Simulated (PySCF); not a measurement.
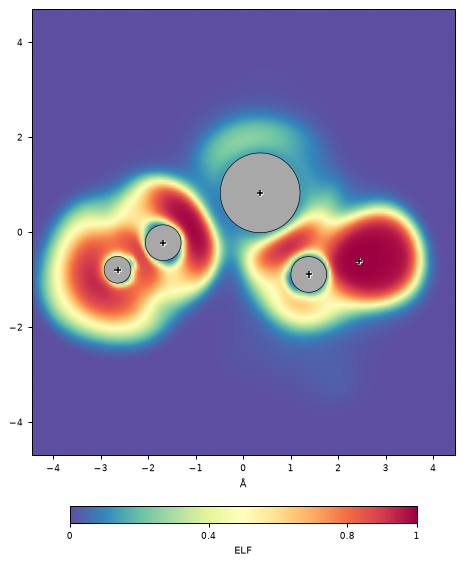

The ELF on a plane through atoms (crosses mark nuclei in the plane; grey discs cover the cores).

Method: PBE0/def2-SVPD, SCF density, gas phase in PySCF.

Candidates:
A. C7H4O (SMILES C#CC(=O)C#CC=C)
B. C7H15GaO (SMILES C[CH2][Ga](<-[C-]#[O+])([CH2]C)[CH2]C)
C. BH7N2Si (SMILES BN[SiH2]N)

Q: Which system is this?

A: Candidate B: C7H15GaO on the plane of atoms C2, Ga1 and C11, which holds Ga, C, O and H. C–O (1.13 Å): the ELF peaks at about 0.85 between the atoms; a short, multiple covalent bond. C–Ga (2.00 Å): the ELF peaks at about 0.90 in the valence shell of C, 0.7 Å from its nucleus, and is about 0.60 at the midpoint.

Run times: 3 timed runs behind this (TDDFT PBE0/def2-SVPD) took 18 s to 1.8 min of wall time each, on 1 to 2 threads of Arm Neoverse N1 or Intel Xeon Platinum 8259CL. Shared hosts.
